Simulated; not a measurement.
## 1 ML Ni on Ir(111), hcp site, 2 substrate layers: which magnetic order is lowest

Does 1 ML Ni on Ir(111), hcp site, 2 substrate layers prefer parallel or opposed moments?

Main program and level: unnamed code; PBE; plane-wave spin-polarised DFT, collinear, PAW, relaxation of atoms; PAW set soft_1.

### Step 1. The structure

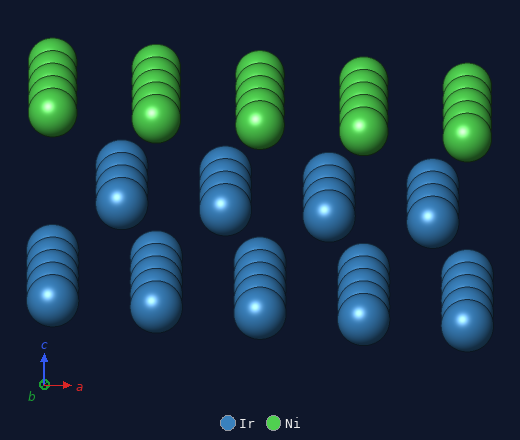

Start, viewed nearly edge on; iridium blue, nickel green. 4×4×1 cells are drawn. Some periodic images of atoms are drawn too.

The cell holds 3 atoms: 2 Ir and 1 Ni. Its edges and angles: a = 2.709 Å, b = 2.709 Å, c = 18.282 Å, α = 90.0°, β = 90.0°, γ = 120.0°. pseudomorphic film on the measured substrate lattice, hard-sphere layer spacings, unrelaxed, 14 A of vacuum. Vacuum lies along c.

### Step 2. Coarse relaxation

The atoms that the input leaves free are moved downhill until their forces fall under the threshold; the cell stays fixed.

input.yaml

```yaml
crystal:
  lattice:
    - [2.709068, 0.0, 0.0]
    - [-1.354534, 2.346121, 0.0]
    - [0.0, 0.0, 18.28203]
  atoms:
    - { symbol: Ir, position: [0.0, 0.0, 0.38289] }
    - { symbol: Ir, position: [0.666667, 0.333333, 0.50388] }
    - { symbol: Ni, position: [0.0, 0.0, 0.61711], spin: 1.0 }
magnetization:
  spin_polarized: true
kpoints:
  mp_grid: { grid: [10, 10, 1] }
hamiltonian:
  xc: pbe
  pseudopotentials: { kind: paw, paw: { folder: soft_1 } }
scf:
  occupations: { method: fermi_dirac, width: 0.1 }
  lower_state_search: "off"
relax:
  adjacent_minimum: "off"
  f_tol: 0.05
  max_steps: 40
```

Run with:

```sh
> dft run input.yaml --threads 4 --pin off --max-ram 8192MiB --backend cpu --events-out ev --progress --plain --runs-dir out
```

Numbers of over 12 decimals in the logs are rounded to 6 here.

The program printed:

```text
Warning: the atoms were moved onto the symmetric positions of the space group found under crystal.symmetry.tolerance 1.0e-5 (fractional; no operation is sought that the atoms, as they stand in a round, miss by more than twice it, and no atom is moved by as much as it), and the run uses the moved positions. Before a round's move an operation carried an atom to 1.81e-6 Å from where it should land, the largest such dist [...]
Engine: dft, aarch64-unknown-linux-gnu
Pseudopotentials: kind: paw
Pseudopotential: Ir, paw, valence charge 17, recommended cutoff 420 eV (normal), soft_1/Ir.paw
Pseudopotential: Ni, paw, valence charge 18, recommended cutoff 420 eV (normal), soft_1/Ni.paw
Functional definition: PBE
  parameter kappa = 0.804
  parameter beta = 0.066725
  exchange = pbe_x(kappa = kappa, mu = beta*pi^2/3)
  correlation = pbe_c(beta = beta)
Crystal: 3 atoms, lattice volume = 116.197 Å³
Basis set: ecut = 420 eV, 2287 PW (Γ), exchange–correlation on 40×40×250 points (8 copies of the dense FFT grid, shifted against one another)
Bands: 32, of which v1, the nominal top of the filled ones, is band 26 counted from 1 (25 counted from 0)
Symmetry: 6 space group operations
Space group: P3m1 (ITA 156), of the structure as read, at distance tolerance 4.9e-5 Å
Magnetic group: BNS 156.49 (UNI 1279), of the structure as read, at distance tolerance 4.9e-5 Å
k-points: 14 of 100 (time reversal used)
Non-local potential: Ir, projectors of the file, l = 0: 3, l = 1: 2, l = 2: 2, l = 3: 1
Non-local potential: Ni, projectors of the file, l = 0: 3, l = 1: 2, l = 2: 3, l = 3: 1
PAW form: soft (Blöchl's): semilocal exchange-correlation on the pseudo side does not see the compensation charge
PAW one-centre angular grid: Ir, 590 points (default); XC on 64 Gauss nodes
PAW one-centre angular grid: Ni, 590 points (default); XC on 64 Gauss nodes
Initial density: superposition of atomic densities (neutral atoms: chi_scale 0, normalization atom)
Starting moments: Σ|m| = 1 μB on 1 of 3 sites
Initial wavefunctions: pseudopotential atomic-orbital guess
Functional: x = pbe(κ = 0.804, μ = 0.219515), c = pbe(β = 0.066725)
SCF iter   1: F=—  HF=-29713.453922 eV  |F-HF|=—  |Δ(HF+E_count)|=         —  Δρ=9.98e-2 (↑3.16e-2 ↓9.98e-2)  dr2=4.24e1  dr2_m=1.46e0  M=0.146 μB ∫|m|=0.176 μB  β_m=0.30  ethr=3.10e-3  ⟨swp⟩=8.2  Hψ=4444  notcnv=0
preconditioner: auto → LDOS  [metal: Δε(μ)=0.065 eV  Ē_g=6.936 eV  σ=0.100 eV  W_gap=0.16  n_scr=12 (ndim 8)  ℏωp=18.2 eV  f_vac=0.568  D(μ)=3.10/eV (n_scr^D=12)]
spin=Collinear: LDOS preconditioning applied to the charge; magnetization (m = ρ↑ − ρ↓) channel mixes plain (no charge-response kernel on spin).
SCF iter   2: F=—  HF=-29711.893004 eV  |F-HF|=—  |Δ(HF+E_count)|=    1.56e0  Δρ=2.41e-2 (↑1.58e-2 ↓2.41e-2)  dr2=8.15e0  dr2_m=2.35e-1  M=0.364 μB ∫|m|=0.431 μB  β_m=0.30  ethr=3.10e-3  ⟨swp⟩=2.9  Hψ=2019  notcnv=0  defer=4
SCF iter   3: F=—  HF=-29711.574424 eV  |F-HF|=—  |Δ(HF+E_count)|=   3.19e-1  Δρ=8.66e-3 (↑5.06e-3 ↓8.66e-3)  dr2=4.57e-1  dr2_m=2.11e-2  M=0.497 μB ∫|m|=0.567 μB  β_m=0.30  ethr=3.10e-3  ⟨swp⟩=2.1  Hψ=1499  notcnv=0  defer=4
SCF iter   4: F=—  HF=-29711.571177 eV  |F-HF|=—  |Δ(HF+E_count)|=   3.25e-3  Δρ=8.63e-3 (↑4.92e-3 ↓8.63e-3)  dr2=3.54e-1  dr2_m=6.82e-3  M=0.611 μB ∫|m|=0.684 μB  β_m=1.00  ethr=8.79e-4  ⟨swp⟩=2.1  Hψ=1130  notcnv=0  defer=4
SCF iter   5: F=—  HF=-29711.587170 eV  |F-HF|=—  |Δ(HF+E_count)|=   1.60e-2  Δρ=1.41e-2 (↑2.80e-3 ↓1.41e-2)  dr2=6.86e-1  dr2_m=4.14e-2  M=0.479 μB ∫|m|=0.575 μB  β_m=0.30  ethr=6.81e-4  ⟨swp⟩=2.0  Hψ=1249  notcnv=0  defer=4
SCF iter   6: F=—  HF=-29711.581029 eV  |F-HF|=—  |Δ(HF+E_count)|=   6.14e-3  Δρ=6.36e-3 (↑3.16e-3 ↓6.36e-3)  dr2=2.89e-1  dr2_m=3.43e-3  M=0.612 μB ∫|m|=0.705 μB  β_m=1.00  ethr=6.81e-4  ⟨swp⟩=2.0  Hψ=1314  notcnv=0  defer=4
[...]
SCF iter  12: F=—  HF=-29711.579272 eV  |F-HF|=—  |Δ(HF+E_count)|=   2.84e-5  Δρ=1.55e-4 (↑1.55e-4 ↓6.46e-5)  dr2=1.75e-4  dr2_m=1.10e-5  M=0.573 μB ∫|m|=0.670 μB  β_m=1.00  ethr=1.67e-8  ⟨swp⟩=4.2  Hψ=2824  notcnv=0
iter 13 did not close the SCF: its close was put off for the mixes of the spin-set hold (scf_convergence_deferred on its scf_iter line)
SCF iter  13: F=—  HF=-29711.579284 eV  |F-HF|=—  |Δ(HF+E_count)|=   1.20e-5  Δρ=9.40e-5 (↑9.40e-5 ↓8.88e-5)  dr2=1.50e-6  dr2_m=8.64e-6  M=0.573 μB ∫|m|=0.669 μB  β_m=0.30  ethr=1.67e-8  ⟨swp⟩=2.6  Hψ=3006  notcnv=0
SCF iter  14: F=—  HF=-29711.579294 eV  |F-HF|=—  |Δ(HF+E_count)|=   1.06e-5  Δρ=1.33e-4 (↑9.73e-5 ↓1.33e-4)  dr2=9.19e-6  dr2_m=1.40e-5  M=0.573 μB ∫|m|=0.668 μB  β_m=0.30  ethr=2.88e-9  ⟨swp⟩=1.9  Hψ=2581  notcnv=0
Mixer restart at iter 14: flushing history
spin-set hold released at iteration 14 (site moments contracting): the magnetisation degrees of freedom join the quasi-Newton model from the next iteration; the mixer history was flushed
SCF iter  15: F=—  HF=-29711.579301 eV  |F-HF|=—  |Δ(HF+E_count)|=   6.52e-6  Δρ=1.54e-4 (↑8.87e-5 ↓1.54e-4)  dr2=1.41e-5  dr2_m=1.57e-5  M=0.573 μB ∫|m|=0.667 μB  β_m=0.65  ethr=2.88e-9  ⟨swp⟩=3.0  Hψ=1931  notcnv=0
SCF iter  16: F=—  HF=-29711.579309 eV  |F-HF|=—  |Δ(HF+E_count)|=   8.01e-6  Δρ=1.61e-4 (↑8.15e-5 ↓1.61e-4)  dr2=1.91e-5  dr2_m=1.56e-5  M=0.572 μB ∫|m|=0.666 μB  β_m=0.33  ethr=2.88e-9  ⟨swp⟩=3.0  Hψ=2032  notcnv=0
SCF iter  17: F=—  HF=-29711.579315 eV  |F-HF|=—  |Δ(HF+E_count)|=   5.99e-6  Δρ=1.35e-4 (↑2.40e-5 ↓1.35e-4)  dr2=2.29e-5  dr2_m=6.48e-6  M=0.572 μB ∫|m|=0.664 μB  β_m=0.57  ethr=2.88e-9  ⟨swp⟩=3.5  Hψ=2135  notcnv=0
SCF iter  18: F=-29711.579307 eV  HF=-29711.579319 eV  |F-HF|=1.15e-5  |Δ(HF+E_count)|=   3.78e-6  Δρ=6.27e-5 (↑3.42e-5 ↓6.27e-5)  dr2=1.34e-5  dr2_m=3.13e-7  M=0.571 μB ∫|m|=0.660 μB  ethr=2.88e-9  ⟨swp⟩=3.9  Hψ=2487  notcnv=0
SCF 1 converged in 18 iterations: F = -29711.579307 eV  dr2 = 1.34e-5
[...]
relax step   1: F+E_penalty+E_count = -29711.57930701 eV  Δ(F+E_penalty+E_count) = +0.000e0 eV  max|allowed force component| = 3.021e-1 eV/Å  Δτ_max = 0.0000 Å  (18 SCF iters, dr2 threshold 6.25e-5 eV, accepted)
[...]
relax step   2: F+E_penalty+E_count = -29711.58314890 eV  Δ(F+E_penalty+E_count) = -3.842e-3 eV  max|allowed force component| = 3.581e-1 eV/Å  Δτ_max = 0.0451 Å  (9 SCF iters, dr2 threshold 5.70e-6 eV, accepted)
[...]
relax step   4: F+E_penalty+E_count = -29711.58829062 eV  Δ(F+E_penalty+E_count) = -1.245e-4 eV  max|allowed force component| = 1.503e-3 eV/Å  Δτ_max = 0.0027 Å  (9 SCF iters, accepted)
SCF converged after 9 iterations
Magnetization: 0.5152 μB (26.2576 up, 25.7424 down)
Absolute magnetization: 0.5897 μB (∫|ρ↑−ρ↓|, with the PAW one-centre terms)
Spin contamination: 0.0334 ħ² per cell (⟨S²⟩ above its minimum at these occupations)
Per-site moments (μB) at R_I (Å): [(0.00402252, 1.111659), (0.080339, 1.055306), (0.445826, 1.055306)]
Free energy (F): -29711.588291 eV
Harris-Foulkes:  -29711.588291 eV  (|F-HF|=4.19e-8)
Internal energy: -29711.419120 eV  (E = F + TS)
E sigma→0 (E₀):  -29711.503705 eV
Entropy (-TS):   -0.169171 eV (-56.390 meV/atom)
Fermi energy:    4.493354 eV
--- Per-component energies (eV) ---
  E_band       = -1398.691289
  E_kinetic    = 1414.219261
  E_local      = -57172.318874  (includes V_loc(G=0)·N_el)
  E_nonlocal   = 265.173881
  E_hartree    = 27956.373098
  E_xc         = -569.584077
  E_vxc        = -653.806440  (∫ρ·V_xc dr)
  E_paw        = -20189.599428  (= ΣΔE_a)
  E_vpaw       = -1164.711858  (= ΣTr[D̂ρ^β])
  E_aug_tail   = 0.001642  (compensation charges beyond the density's cutoff)
  E_ewald      = 18584.315378
  E_smearing   = -0.169171  (= −TS)
  E_closure    = -0.000000  (closes the sum)
  Σ components = -29711.588291   (vs F -29711.588291, Δ=0.00e0)
--- Forces (eV/Å), atoms counted from 1 ---
  atom   1  Ir    -0.00000000    -0.00000000     0.00149683
  atom   2  Ir     0.00000000     0.00000000    -0.00130451
  atom   3  Ni     0.00000000    -0.00000000    -0.00021048
  max |Σ_I F_I| component: 1.82e-5 eV/Å
--- Relaxed structure (4 steps of the walk, 4 accepted, 0 SCFs on fresh bases) ---
  F+E_penalty+E_count = -29711.58829062 eV   max|allowed force component| = 1.503e-3 eV/Å
  atoms:
    - { symbol: Ir, position: [2.077060940249402e-17, 1.2757702533417025e-17, 0.384353] }
    - { symbol: Ir, position: [0.666667, 0.333333, 0.504395] }
    - { symbol: Ni, position: [2.0274523286236072e-17, 1.1765530300901133e-17, 0.615132] }
```

Run time: 13 s. Hardware: 4 threads of Arm Neoverse V1, shared host; peak memory 0.43 GiB.

Relaxation path:

| step | energy less that of the first step (eV) | largest force component (eV/Å) |
| --- | --- | --- |
| 1 | 0.0000 | 0.3021 |
| 2 | -0.0038 | 0.3581 |
| 3 | -0.0089 | 0.0627 |
| 4 | -0.0090 | 0.0015 |

The run keeps the 6 symmetry operations that it works with, so distortions that break them were not tested.

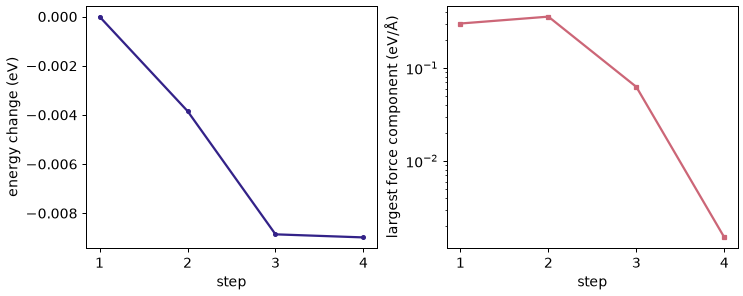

Energy and largest force along the relaxation.

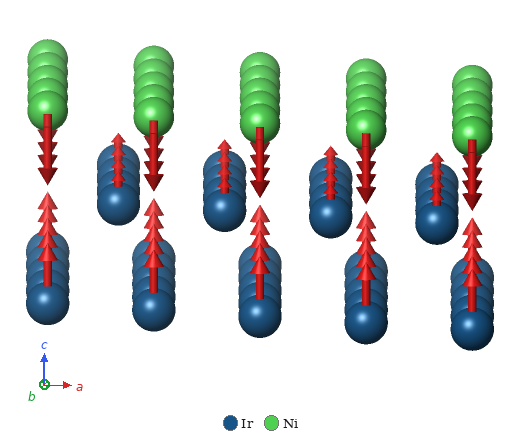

Displacements in the relaxation, exaggerated; the longest in the cell stands for 0.04 Å. 4×4×1 cells are drawn. Some periodic images of atoms are drawn too.

The atoms that moved most (Å):

| atom | dx | dy | dz | length |
| --- | --- | --- | --- | --- |
| Ni3 | 0.000 | 0.000 | -0.036 | 0.036 |
| Ir1 | 0.000 | 0.000 | 0.027 | 0.027 |
| Ir2 | 0.000 | 0.000 | 0.009 | 0.009 |

Final coordinates:

```cif
data_structure
_symmetry_space_group_name_H-M 'P 1'
_symmetry_Int_Tables_number 1
_cell_length_a 2.7091
_cell_length_b 2.7091
_cell_length_c 18.2820
_cell_angle_alpha 90.000
_cell_angle_beta 90.000
_cell_angle_gamma 120.000
_cell_volume 116.20
loop_
_atom_site_label
_atom_site_type_symbol
_atom_site_fract_x
_atom_site_fract_y
_atom_site_fract_z
_atom_site_occupancy
Ir1 Ir 0.00000 0.00000 0.38435 1
Ir2 Ir 0.66667 0.33333 0.50439 1
Ni3 Ni 0.00000 0.00000 0.61513 1
```

The relaxation ends 3.0 meV an atom lower, with a largest force component of 0.0015 eV/Å.

### Step 3. Relaxation

The relaxation goes on from the geometry reached so far.

input.yaml, the sections that differ from step 2:

```yaml
crystal:
  lattice:
    - [2.70906759, 0.0, 0.0]
    - [-1.3545338, 2.34612135, 0.0]
    - [0.0, 0.0, 18.28203]
  atoms:
    - { symbol: Ir, position: [0.0, 0.0, 0.38435291] }
    - { symbol: Ir, position: [0.66666667, 0.33333333, 0.5043947] }
    - { symbol: Ni, position: [0.0, 0.0, 0.61513239], spin: 1.0 }
kpoints:
  mp_grid: { grid: [16, 16, 1] }
relax:
  adjacent_minimum: "off"
  f_tol: 0.01
  max_steps: 60
# magnetization, hamiltonian, scf: as in step 2
```

The program printed:

```text
[...]
Crystal: 3 atoms, lattice volume = 116.197 Å³
Basis set: ecut = 420 eV, 2287 PW (Γ), exchange–correlation on 40×40×250 points (8 copies of the dense FFT grid, shifted against one another)
Bands: 32, of which v1, the nominal top of the filled ones, is band 26 counted from 1 (25 counted from 0)
Symmetry: 6 space group operations
[...]
k-points: 30 of 256 (time reversal used)
[...]
Starting moments: Σ|m| = 1 μB on 1 of 3 sites
[...]
SCF iter   1: F=—  HF=-29713.473238 eV  |F-HF|=—  |Δ(HF+E_count)|=         —  Δρ=9.92e-2 (↑3.14e-2 ↓9.92e-2)  dr2=4.15e1  dr2_m=1.45e0  M=0.153 μB ∫|m|=0.185 μB  β_m=0.30  ethr=3.10e-3  ⟨swp⟩=8.6  Hψ=9742  notcnv=0
[...]
SCF iter  18: F=-29711.579397 eV  HF=-29711.579396 eV  |F-HF|=3.00e-7  |Δ(HF+E_count)|=   3.28e-8  Δρ=8.22e-6 (↑7.33e-6 ↓8.22e-6)  dr2=7.48e-8  dr2_m=3.22e-8  M=0.617 μB ∫|m|=0.687 μB  ethr=1.94e-9  ⟨swp⟩=2.5  Hψ=6265  notcnv=0
SCF 1 converged in 18 iterations: F = -29711.579397 eV  dr2 = 7.48e-8
[...]
relax step   1: F+E_penalty+E_count = -29711.57939651 eV  Δ(F+E_penalty+E_count) = +0.000e0 eV  max|allowed force component| = 1.678e-2 eV/Å  Δτ_max = 0.0000 Å  (18 SCF iters, dr2 threshold 2.50e-6 eV, accepted)
[...]
relax step   2: F+E_penalty+E_count = -29711.57940886 eV  Δ(F+E_penalty+E_count) = -1.235e-5 eV  max|allowed force component| = 1.887e-2 eV/Å  Δτ_max = 0.0027 Å  (9 SCF iters, accepted)
[...]
relax step   3: F+E_penalty+E_count = -29711.57942449 eV  Δ(F+E_penalty+E_count) = -1.563e-5 eV  max|allowed force component| = 2.789e-3 eV/Å  Δτ_max = 0.0011 Å  (8 SCF iters, accepted)
SCF converged after 8 iterations
Magnetization: 0.6207 μB (26.3104 up, 25.6896 down)
Absolute magnetization: 0.6918 μB (∫|ρ↑−ρ↓|, with the PAW one-centre terms)
[...]
Per-site moments (μB) at R_I (Å): [(0.023218, 1.112126), (0.106913, 1.055959), (0.501137, 1.055959)]
Free energy (F): -29711.579424 eV
[...]
Internal energy: -29711.403301 eV  (E = F + TS)
E sigma→0 (E₀):  -29711.491363 eV
Entropy (-TS):   -0.176123 eV (-58.708 meV/atom)
Fermi energy:    4.490543 eV
[...]
--- Forces (eV/Å), atoms counted from 1 ---
  atom   1  Ir     0.00000000     0.00000000     0.00101265
  atom   2  Ir    -0.00000000    -0.00000000    -0.00279930
  atom   3  Ni    -0.00000000     0.00000000     0.00175426
  max |Σ_I F_I| component: 3.24e-5 eV/Å
--- Relaxed structure (3 steps of the walk, 3 accepted, 0 SCFs on fresh bases) ---
  F+E_penalty+E_count = -29711.57942449 eV   max|allowed force component| = 2.789e-3 eV/Å
  atoms:
    - { symbol: Ir, position: [2.0559685587593038e-17, -6.167905696957429e-17, 0.384266] }
    - { symbol: Ir, position: [0.666667, 0.333333, 0.504384] }
    - { symbol: Ni, position: [2.0559685587593038e-17, -6.167905696957429e-17, 0.615231] }
```

Wall time 19 s (4 threads); peak memory 0.5 GiB; 74 s of CPU time.

No atom moved by 0.005 Å in the relaxation.

### Step 4. Start 1: ferro +

The density is converged from the given moments; the state reached depends on that start.

All moments start parallel, the simplest order.

input.yaml, the sections that differ from step 3:

```yaml
crystal:
  lattice:
    - [2.70906759, 0.0, 0.0]
    - [-1.3545338, 2.34612135, 0.0]
    - [0.0, 0.0, 18.28203]
  atoms:
    - { symbol: Ir, position: [0.0, 0.0, 0.38426574] }
    - { symbol: Ir, position: [0.66666667, 0.33333333, 0.50438355] }
    - { symbol: Ni, position: [0.0, 0.0, 0.6152307], spin: 1.0 }
scf:
  occupations: { method: fermi_dirac, width: 0.1 }
checkpoint:
  write: ground.run
  compress: false
  write_wavefunctions: false
  write_every: 100000
# magnetization, kpoints, hamiltonian: as in step 3
# relax: removed
```

The program printed:

```text
[...]
Crystal: 3 atoms, lattice volume = 116.197 Å³
Basis set: ecut = 420 eV, 2287 PW (Γ)
Bands: 32, of which v1, the nominal top of the filled ones, is band 26 counted from 1 (25 counted from 0)
Symmetry: 6 space group operations
[...]
k-points: 30 of 256 (time reversal used)
[...]
Starting moments: Σ|m| = 1 μB on 1 of 3 sites
[...]
SCF iter   1: F=—  HF=-29710.804518 eV  |F-HF|=—  |Δ(HF+E_count)|=         —  Δρ=1.46e-2 (↑1.17e-2 ↓1.46e-2)  dr2=1.78e0  dr2_m=1.55e-2  M=0.926 μB ∫|m|=0.990 μB  β_m=0.30  ethr=3.10e-3  ⟨swp⟩=8.6  Hψ=9729  notcnv=0
[...]
SCF iter  17: F=-29711.579392 eV  HF=-29711.579392 eV  |F-HF|=2.27e-8  |Δ(HF+E_count)|=  9.57e-10  Δρ=2.45e-6 (↑9.79e-7 ↓2.45e-6)  dr2=2.37e-8  dr2_m=7.03e-10  M=0.621 μB ∫|m|=0.691 μB  ethr=4.84e-11  ⟨swp⟩=1.6  Hψ=5184  notcnv=0
SCF 1 converged in 17 iterations: F = -29711.579392 eV  dr2 = 2.37e-8
[...]
at 2 of the mixer's solves, the last at iteration 5, it left a direction of its history that read negative out of its fit and stepped the other way along it
SCF converged after 17 iterations
Magnetization: 0.6207 μB (26.3104 up, 25.6896 down)
Absolute magnetization: 0.6918 μB (∫|ρ↑−ρ↓|, with the PAW one-centre terms)
[...]
Per-site moments (μB) at R_I (Å): [(0.023218, 1.112126), (0.106915, 1.055959), (0.501130, 1.055959)]
Free energy (F): -29711.579392 eV
[...]
Internal energy: -29711.403270 eV  (E = F + TS)
E sigma→0 (E₀):  -29711.491331 eV
Entropy (-TS):   -0.176123 eV (-58.708 meV/atom)
Fermi energy:    4.490609 eV
[...]
```

It took 9.4 s on 4 threads; peak memory 0.47 GiB; 36 s of CPU time.

Site moment by atom:

| atom | site moment (μB) |
| --- | --- |
| Ir1 | 0.023 |
| Ir2 | 0.107 |
| Ni3 | 0.501 |

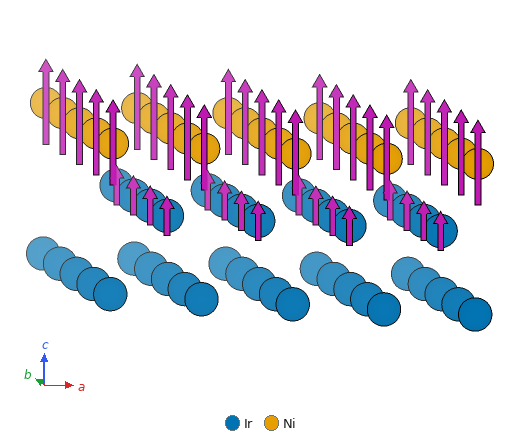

Site moment as arrows, the longest 0.501 μB. Up and down stand for the sign. Arrows give size and sign along the axis of quantisation, drawn up and down the page. Each arrow also spans its atom, so small moments look longer than they are. 4×4×1 cells are drawn. Some periodic images of atoms are drawn too.

The run ends ferromagnetic, with moments up to 0.501 μB.

(Part 1 of 2 ends here.)

[Logs and program files are shortened in this print: banners, set-up blocks, solver, clock and traceback lines can be left out without a mark of their own.]

[Logs are printed without paths, hosts, clocks, repeated set-up lines and the standing remarks that a program may print on its own settings, such as how far it seeks lower states.]

[Hosts, paths, dates, database ids (printed as entryN), source tags and the programs' standing remarks are cut or masked in the printed files.]

[Where a cell is said to come from a database of computed structures, the database is the Materials Project.]
